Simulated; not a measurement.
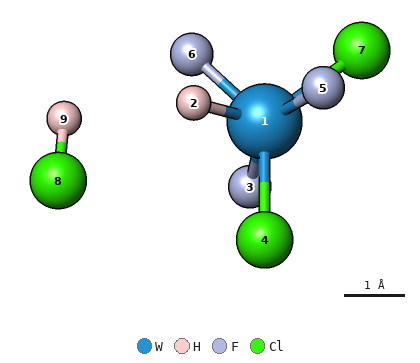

Fig. 1: The input geometry (ball-and-stick view, seen at a tilt; atoms are numbered from 1 in the order of the input). Sticks mark near contacts.

# Nudged elastic band, with input and output: WH2Cl3F3

- system: WH2Cl3F3
- method: RKS BHLYP-D4/def2-SVP

One setting was made poor on purpose. It belongs to a series of runs on one base structure; here: band between the two ends. Figures and captions count atoms from 1; the log counts them from 0 in places.

**Input**
```yaml
crystal:
  periodic: [false, false, false]
  atoms:
    - { symbol: W, position_ang: [-0.158134, 0.228091, -0.34529] }
    - { symbol: H, position_ang: [-0.744559, 0.54416, 1.183208] }
    - { symbol: F, position_ang: [1.56318, 0.634811, -0.876747] }
    - { symbol: Cl, position_ang: [-0.416966, 2.488808, -0.499998] }
    - { symbol: F, position_ang: [-1.987716, 0.221758, -0.624122] }
    - { symbol: F, position_ang: [0.645485, -1.001803, 0.790268] }
    - { symbol: Cl, position_ang: [-0.277634, -1.485741, -1.885318] }
    - { symbol: Cl, position_ang: [1.814412, 1.376746, 2.461505] }
    - { symbol: H, position_ang: [2.043029, 0.117768, 2.400596] }
basis:
  gaussian: { orbitals: def2-SVP }
hamiltonian:
  xc: { name: BHLYP }
  dispersion: d4
neb:
  order_check: false
  images: 1
  f_tol: 0.05
  max_iterations: 60
  climbing: false
  final_atoms:
    - { symbol: W, position_ang: [0.36102334, 0.57111315, -0.54298491] }
    - { symbol: H, position_ang: [-0.15409892, -0.79492191, 3.06530079] }
    - { symbol: F, position_ang: [1.89535241, 0.59268846, -1.55596513] }
    - { symbol: Cl, position_ang: [-0.40706899, 2.44326891, -1.57639127] }
    - { symbol: F, position_ang: [-1.15592504, 0.48321007, 0.49029031] }
    - { symbol: F, position_ang: [0.97818197, -0.9507409, 0.30372085] }
    - { symbol: Cl, position_ang: [-0.62497814, -0.78818041, -2.09322667] }
    - { symbol: Cl, position_ang: [1.41253066, 1.79973455, 1.07158298] }
    - { symbol: H, position_ang: [0.17607972, -0.23157392, 3.44177503] }
  initial_path:
    images:
      - { positions_ang: [[-0.158134, 0.228091, -0.34529], [-0.744559, 0.54416, 1.183208], [1.56318, 0.634811, -0.876747], [-0.416966, 2.488808, -0.499998], [-1.987716, 0.221758, -0.624122], [0.645485, -1.001803, 0.790268], [-0.277634, -1.485741, -1.885318], [1.814412, 1.376746, 2.461505], [2.043029, 0.117768, 2.400596]] }
      - { positions_ang: [[0.0099331, -0.02990169, 0.0296486], [-0.07080626, 0.19963926, 2.08529743], [1.85850651, -0.03018769, 0.10228664], [0.02070593, 2.34535858, -0.23515815], [-1.8386403, -0.02961569, -0.04298943], [0.0015943, -1.86849227, 0.23462454], [0.10315392, -0.29492722, -2.34378169], [1.7515872, 1.89412375, 0.73733341], [0.6450626, 0.93860096, 2.03684063]] }
      - { positions_ang: [[0.36102334, 0.57111315, -0.54298491], [-0.15409892, -0.79492191, 3.06530079], [1.89535241, 0.59268846, -1.55596513], [-0.40706899, 2.44326891, -1.57639127], [-1.15592504, 0.48321007, 0.49029031], [0.97818197, -0.9507409, 0.30372085], [-0.62497814, -0.78818041, -2.09322667], [1.41253066, 1.79973455, 1.07158298], [0.17607972, -0.23157392, 3.44177503]] }
```

Hardware: 4 threads of AMD EPYC (Zen 3), 24 GiB of memory available, shared host.

Launch command:
```bash
dft run input.yaml --threads 4 --pin off --max-ram 5120MiB --backend cpu --events-out ev --progress --plain --runs-dir out
```

**Output**
```
Engine: dft, x86_64-unknown-linux-gnu
Functional definition: BHLYP
  parameter a = 0.5
  exchange = (1 - a)*b88_x + a*exact_x
  correlation = lyp_c
1401 factors; integrals over basis functions are off by at most 2.2e-4 eV
mean field evaluation 1: about -47546.5519 eV, gradient 6.9e1 eV
mean field evaluation 2: about -47506.3154 eV, gradient 1.7e2 eV
mean field evaluation 4: about -47555.9708 eV, gradient 5.5e0 eV
mean field evaluation 8: about -47556.2471 eV, gradient 3.4e-1 eV
mean field evaluation 16: about -47556.2475 eV, gradient 7.9e-4 eV
mean field -47556.24745805 eV, -1747.6598593011 hartree, gradient 1.7e-5 eV, S^2 0.000000; 0 other end points of the search recorded, 0 dependent functions left out
the calculation of the forces begins
reference -47556.24767975 eV, -1747.6598674484 hartree; 47, 47 occupied and 91, 91 virtual orbitals, 1401 factors
1402 factors; integrals over basis functions are off by at most 4.1e-4 eV
mean field evaluation 32: about -47556.8748 eV, gradient 2.8e-2 eV
mean field -47556.87483443 eV, -1747.6829149576 hartree, gradient 5.2e-5 eV, S^2 0.000000; 0 other end points of the search recorded, 0 dependent functions left out
[... from here on the field's lines of each further geometry are left out, up to the last ...]
NEB iter   1: max|band force component| = 7.767e0 eV/Å  barrier→ = 7.5050 eV  barrier← = 8.1700 eV  Δτ_max = 0.1969 Å  (295 SCF iters)
NEB iter   2: max|band force component| = 3.170e0 eV/Å  barrier→ = 4.5933 eV  barrier← = 5.2583 eV  Δτ_max = 0.1949 Å  (191 SCF iters)
NEB iter   3: max|band force component| = 2.976e0 eV/Å  barrier→ = 3.6784 eV  barrier← = 4.3433 eV  Δτ_max = 0.1931 Å  (73 SCF iters)
NEB iter   4: max|band force component| = 1.450e0 eV/Å  barrier→ = 3.1873 eV  barrier← = 3.8523 eV  Δτ_max = 0.1990 Å  (57 SCF iters)
NEB iter   5: max|band force component| = 8.390e-1 eV/Å  barrier→ = 2.9312 eV  barrier← = 3.5962 eV  Δτ_max = 0.1990 Å  (57 SCF iters)
NEB iter   6: max|band force component| = 8.573e-1 eV/Å  barrier→ = 2.7544 eV  barrier← = 3.4194 eV  Δτ_max = 0.1006 Å  (57 SCF iters)
NEB iter   7: max|band force component| = 6.313e-1 eV/Å  barrier→ = 2.6399 eV  barrier← = 3.3049 eV  Δτ_max = 0.1007 Å  (51 SCF iters)
NEB iter   8: max|band force component| = 4.515e-1 eV/Å  barrier→ = 2.5527 eV  barrier← = 3.2177 eV  Δτ_max = 0.1000 Å  (50 SCF iters)
NEB iter   9: max|band force component| = 4.739e-1 eV/Å  barrier→ = 2.5474 eV  barrier← = 3.2124 eV  Δτ_max = 0.0502 Å  (48 SCF iters)
NEB iter  10: max|band force component| = 1.871e-1 eV/Å  barrier→ = 2.5026 eV  barrier← = 3.1675 eV  Δτ_max = 0.1005 Å  (48 SCF iters)
NEB iter  11: max|band force component| = 2.164e-1 eV/Å  barrier→ = 2.4801 eV  barrier← = 3.1451 eV  Δτ_max = 0.0501 Å  (45 SCF iters)
NEB iter  12: max|band force component| = 1.492e-1 eV/Å  barrier→ = 2.4688 eV  barrier← = 3.1338 eV  Δτ_max = 0.0500 Å  (48 SCF iters)
NEB iter  13: max|band force component| = 2.472e-1 eV/Å  barrier→ = 2.4600 eV  barrier← = 3.1250 eV  Δτ_max = 0.0250 Å  (50 SCF iters)
NEB iter  14: max|band force component| = 1.415e-1 eV/Å  barrier→ = 2.4531 eV  barrier← = 3.1181 eV  Δτ_max = 0.0250 Å  (49 SCF iters)
NEB iter  15: max|band force component| = 1.787e-1 eV/Å  barrier→ = 2.4441 eV  barrier← = 3.1091 eV  Δτ_max = 0.0249 Å  (50 SCF iters)
NEB iter  16: max|band force component| = 2.247e-1 eV/Å  barrier→ = 2.4308 eV  barrier← = 3.0958 eV  Δτ_max = 0.0250 Å  (51 SCF iters)
NEB iter  17: max|band force component| = 3.094e-1 eV/Å  barrier→ = 2.4196 eV  barrier← = 3.0846 eV  Δτ_max = 0.0498 Å  (49 SCF iters)
NEB iter  18: max|band force component| = 5.145e-1 eV/Å  barrier→ = 2.3822 eV  barrier← = 3.0472 eV  Δτ_max = 0.0498 Å  (52 SCF iters)
NEB iter  19: max|band force component| = 7.017e-1 eV/Å  barrier→ = 2.3252 eV  barrier← = 2.9902 eV  Δτ_max = 0.0499 Å  (51 SCF iters)
NEB iter  20: max|band force component| = 7.191e-1 eV/Å  barrier→ = 2.2579 eV  barrier← = 2.9229 eV  Δτ_max = 0.0500 Å  (51 SCF iters)
NEB iter  21: max|band force component| = 7.158e-1 eV/Å  barrier→ = 2.2015 eV  barrier← = 2.8665 eV  Δτ_max = 0.0242 Å  (51 SCF iters)
NEB iter  22: max|band force component| = 6.073e-1 eV/Å  barrier→ = 2.1686 eV  barrier← = 2.8336 eV  Δτ_max = 0.0229 Å  (47 SCF iters)
NEB iter  23: max|band force component| = 4.652e-1 eV/Å  barrier→ = 2.1481 eV  barrier← = 2.8131 eV  Δτ_max = 0.0491 Å  (48 SCF iters)
NEB iter  24: max|band force component| = 3.185e-1 eV/Å  barrier→ = 2.1088 eV  barrier← = 2.7738 eV  Δτ_max = 0.0941 Å  (50 SCF iters)
NEB iter  25: max|band force component| = 4.868e-1 eV/Å  barrier→ = 2.0930 eV  barrier← = 2.7579 eV  Δτ_max = 0.0476 Å  (52 SCF iters)
NEB iter  26: max|band force component| = 3.396e-1 eV/Å  barrier→ = 2.0817 eV  barrier← = 2.7467 eV  Δτ_max = 0.0313 Å  (47 SCF iters)
NEB iter  27: max|band force component| = 1.446e-1 eV/Å  barrier→ = 2.0723 eV  barrier← = 2.7373 eV  Δτ_max = 0.0473 Å  (48 SCF iters)
NEB iter  28: max|band force component| = 1.182e-1 eV/Å  barrier→ = 2.0668 eV  barrier← = 2.7318 eV  Δτ_max = 0.0468 Å  (49 SCF iters)
NEB iter  29: max|band force component| = 9.709e-2 eV/Å  barrier→ = 2.0637 eV  barrier← = 2.7287 eV  Δτ_max = 0.0473 Å  (50 SCF iters)
NEB iter  30: max|band force component| = 8.541e-2 eV/Å  barrier→ = 2.0613 eV  barrier← = 2.7263 eV  Δτ_max = 0.0223 Å  (51 SCF iters)
the calculation of the forces begins
reference -47554.16195550 eV, -1747.5832184959 hartree; 47, 47 occupied and 91, 91 virtual orbitals, 1403 factors
1403 factors; integrals over basis functions are off by at most 1.2e-3 eV
mean field evaluation 352: about -47554.1617 eV, gradient 2.1e-3 eV
mean field -47554.16173146 eV, -1747.5832102627 hartree, gradient 5.4e-5 eV, S^2 0.000000; 1 other end points of the search recorded, 0 dependent functions left out
the calculation of the forces begins
reference -47554.16195550 eV, -1747.5832184959 hartree; 47, 47 occupied and 91, 91 virtual orbitals, 1403 factors
NEB iter  31: max|band force component| = 2.344e-2 eV/Å  barrier→ = 2.0604 eV  barrier← = 2.7254 eV  Δτ_max = 0.0000 Å  (114 SCF iters)
```

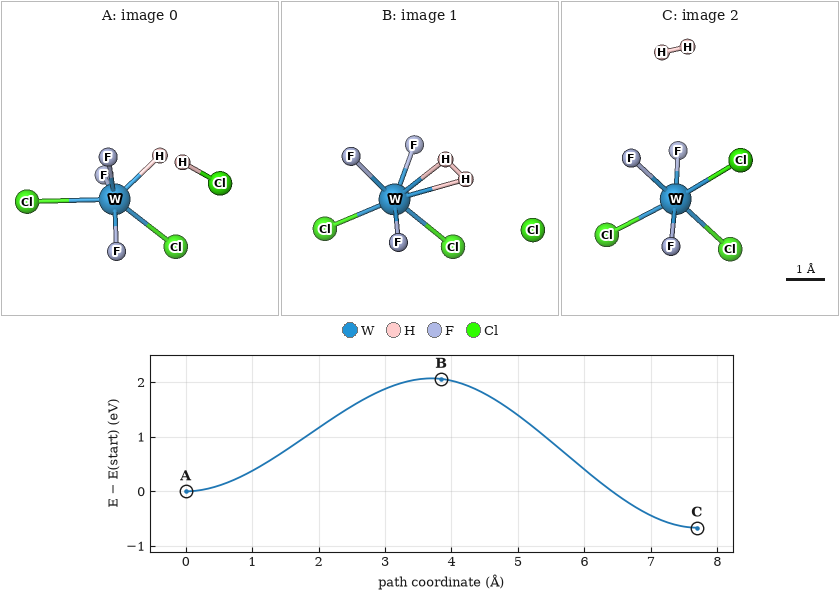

Fig. 2: Images of the last band (counted from 0; ball-and-stick, seen at a tilt) above the energy along the path; the line is a cubic interpolation that uses the forces. The highest image is number 1, 2.060 eV above the start and 2.725 eV above the end; the end lies 0.665 eV below the start. The path is 7.69 Å long. The band converged in 31 iterations.

```
Total energy: -47554.63298032 eV, -1747.6005283387 hartree
Atom 0 at     0.091667    -0.078152    -0.238391 Å, force     0.010988    -0.011787    -0.022967 eV/Å
Atom 1 at     0.277173    -0.028725     1.908537 Å, force     0.027587    -0.053459     0.115181 eV/Å
Atom 2 at     1.878753    -0.382156    -0.000794 Å, force     0.035235    -0.022300    -0.006215 eV/Å
Atom 3 at     0.534900     2.097249    -0.628913 Å, force     0.032536     0.005382    -0.056080 eV/Å
Atom 4 at    -1.581453     0.399665     0.324071 Å, force     0.049221     0.020871     0.088911 eV/Å
Atom 5 at    -0.286881    -1.849330     0.269031 Å, force    -0.000414    -0.019306    -0.035356 eV/Å
Atom 6 at    -0.211322    -0.730808    -2.383386 Å, force    -0.004083     0.063990    -0.030291 eV/Å
Atom 7 at     1.160849     3.038957     1.525215 Å, force    -0.020114     0.027462    -0.085182 eV/Å
Atom 8 at     0.617411     0.657897     1.828733 Å, force    -0.130956    -0.010853     0.032000 eV/Å
Dipole moment:    -0.051070    -0.028553    -0.140806 e Å
this run last wrote the band of iteration 31 to [file]
```

**The last band as extended XYZ (Å, eV, eV/Å)**
```
9
Properties=species:S:1:pos:R:3:forces:R:3 image=0 energy=-47556.69313
W    -0.1581    0.2281   -0.3453   -0.0060   0.0144  -0.0115
H    -0.7446    0.5442    1.1832    0.0031  -0.0021  -0.0014
F     1.5632    0.6348   -0.8767   -0.0097   0.0003   0.0064
Cl   -0.4170    2.4888   -0.5000    0.0035  -0.0064  -0.0024
F    -1.9877    0.2218   -0.6241   -0.0056   0.0019  -0.0032
F     0.6455   -1.0018    0.7903    0.0111  -0.0070   0.0148
Cl   -0.2776   -1.4857   -1.8853    0.0009   0.0017  -0.0021
Cl    1.8144    1.3767    2.4615   -0.0001  -0.0072  -0.0030
H     2.0430    0.1178    2.4006    0.0029   0.0044   0.0025
9
Properties=species:S:1:pos:R:3:forces:R:3 image=1 energy=-47554.63276
W     0.0917   -0.0782   -0.2384    0.0110  -0.0118  -0.0230
H     0.2772   -0.0287    1.9085    0.0276  -0.0535   0.1152
F     1.8788   -0.3822   -0.0008    0.0352  -0.0223  -0.0062
Cl    0.5349    2.0972   -0.6289    0.0325   0.0054  -0.0561
F    -1.5815    0.3997    0.3241    0.0492   0.0209   0.0889
F    -0.2869   -1.8493    0.2690   -0.0004  -0.0193  -0.0354
Cl   -0.2113   -0.7308   -2.3834   -0.0041   0.0640  -0.0303
Cl    1.1608    3.0390    1.5252   -0.0201   0.0275  -0.0852
H     0.6174    0.6579    1.8287   -0.1310  -0.0109   0.0320
9
Properties=species:S:1:pos:R:3:forces:R:3 image=2 energy=-47557.35812
W     0.3610    0.5711   -0.5430    0.0045   0.0156  -0.0173
H    -0.1541   -0.7949    3.0653    0.0162   0.0247   0.0190
F     1.8954    0.5927   -1.5560    0.0083   0.0126  -0.0078
Cl   -0.4071    2.4433   -1.5764    0.0059  -0.0038  -0.0022
F    -1.1559    0.4832    0.4903   -0.0200   0.0149   0.0239
F     0.9782   -0.9507    0.3037    0.0117  -0.0213   0.0097
Cl   -0.6250   -0.7882   -2.0932    0.0049  -0.0001   0.0060
Cl    1.4125    1.7997    1.0716   -0.0138  -0.0147  -0.0133
H     0.1761   -0.2316    3.4418   -0.0176  -0.0279  -0.0181
```

**Key numbers**

```json
{"quantity": "outcome", "value": "converged"}
{"quantity": "highest image above the start", "value": "2.060 eV"}
{"quantity": "highest image above the end", "value": "2.725 eV"}
{"quantity": "wall time", "value": "2.5 min (CPU time 9.1 min)"}
{"quantity": "peak memory", "value": "0.5 GiB"}
```

**Notes**

A deliberately poor setting: few images. Whether the highest image is a saddle point, and of what order, was not checked.
